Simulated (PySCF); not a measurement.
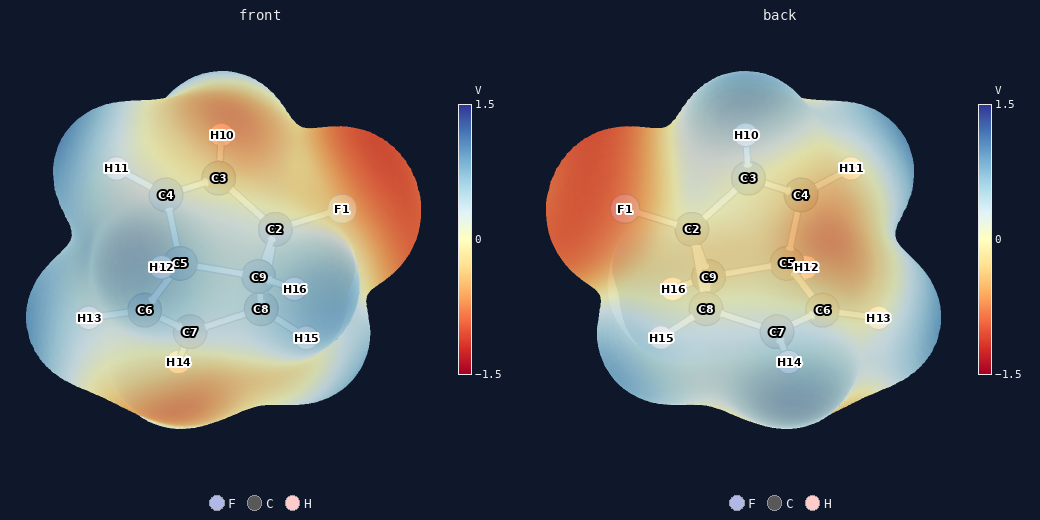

*C$_{8}$H$_{7}$F. The electrostatic potential painted on the density surface at 0.002 e/bohr³, seen from the front and from behind; the colour scale runs from red (negative) to blue (positive).*

Geometry: GFN2-xTB.

Method: PySCF 2.14.0, PBE0/pcSseg-1, SCF density, gas phase, non-relativistic.

The calculation's input:

```
{"job": {"kind": "nmr", "xc": "PBE0", "basis": "pcSseg-1"}, "charge": 0, "multiplicity": 1}
F     -1.251074    -2.261832    -0.866477
C     -0.672915    -1.076851    -0.526072
C     -0.955162     0.100655    -1.342951
C      0.067418     0.955018    -1.266735
C      1.110517     0.470558    -0.286517
C      0.550524     1.185021     0.923609
C     -0.314710     0.407561     1.575932
C     -0.351043    -0.930207     0.986034
C      0.744958    -0.995701    -0.046869
H     -1.867875     0.214943    -1.897512
H      0.115693     1.929493    -1.718062
H      2.144970     0.687961    -0.539090
H      0.756831     2.222485     1.114717
H     -0.914399     0.685635     2.423723
H     -0.630317    -1.788234     1.578876
H      1.458984    -1.797561    -0.124016
```

Command:

```sh
OMP_NUM_THREADS=1 python probes_run.py task.json out
```

### Which sites attract a positive test charge, and which a negative one?

A positive charge is drawn to the negative regions and a negative charge to the positive ones. The most negative region (about −1.0 V) lies over F1, the most positive (about +1.0 V) over H11 and H13.

The PBE0/pcSseg-1 NMR shielding run behind this (16 atoms in its input) took 92 s of wall time on one thread (processor not recorded).
